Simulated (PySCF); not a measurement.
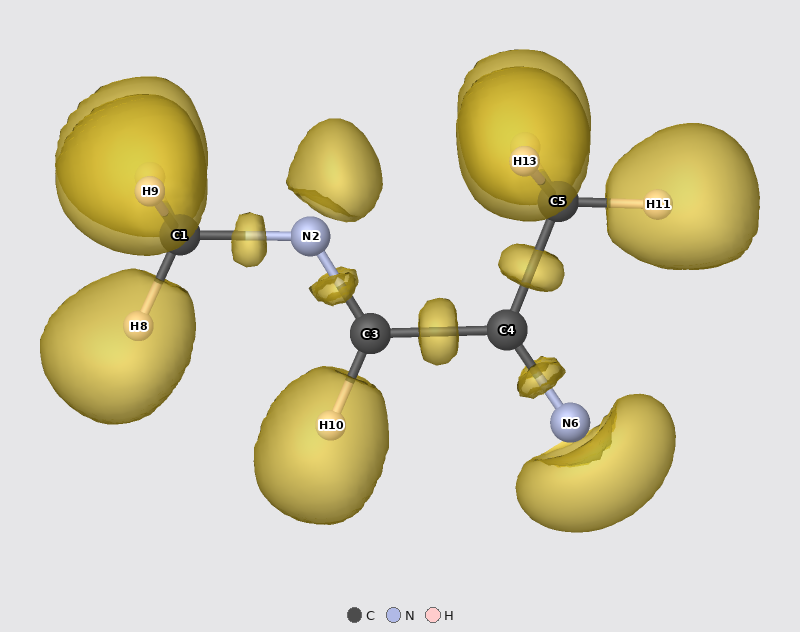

*C4H7N2 (SMILES C/N=C/C(C)=[N]) (doublet). Isosurface of the electron localisation function at 0.85 (yellow), seen at a tilt. Only the valence region is drawn (cores and ρ < 0.01 e/Å³ removed).*

Geometry: GFN2-xTB.

Method: UKS B3LYP, pcH-1 on C H N, non-relativistic, mean-field spin-orbit, GIAO (PySCF).

Input file:

```
{"job": {"kind": "epr", "basis": "pcH-1"}, "charge": 0, "multiplicity": 2}
C      2.145996    -0.072823     0.597917
N      0.746406     0.038504     0.364699
C      0.216324    -0.324025    -0.709526
C     -1.257213    -0.181221    -0.901406
C     -1.961724     0.414022     0.300632
N     -1.825038    -0.516227    -1.937049
H      2.290496    -0.689307     1.486228
H      2.703202    -0.501338    -0.244837
H      2.528664     0.923560     0.823456
H      0.753259    -0.753504    -1.561311
H     -3.026727     0.494125     0.103185
H     -1.781240    -0.225683     1.160637
H     -1.536794     1.394404     0.499646
```

Command:

```sh
OMP_NUM_THREADS=1 python probes_run.py task.json out
```

> What do the ELF domains correspond to?

At this value the surface marks out two regions between bonded C–C atoms (shared pairs), three regions between bonded C–N atoms (shared pairs), seven regions around hydrogen nuclei and two lobes on N, pointing away from the bonds (non-bonding electrons).

Values along some short contacts:
C–N (1.23 Å): the ELF peaks at about 0.90 between the atoms; a multiple bond. C–C (1.49 Å): the ELF peaks at about 0.95 between the atoms, as expected for a covalent bond.

The PySCF run behind this (13 atoms in its input) took 37 s of wall time on one thread of Arm Neoverse V2, with a peak memory of 0.85 GiB. The host was shared with other jobs.
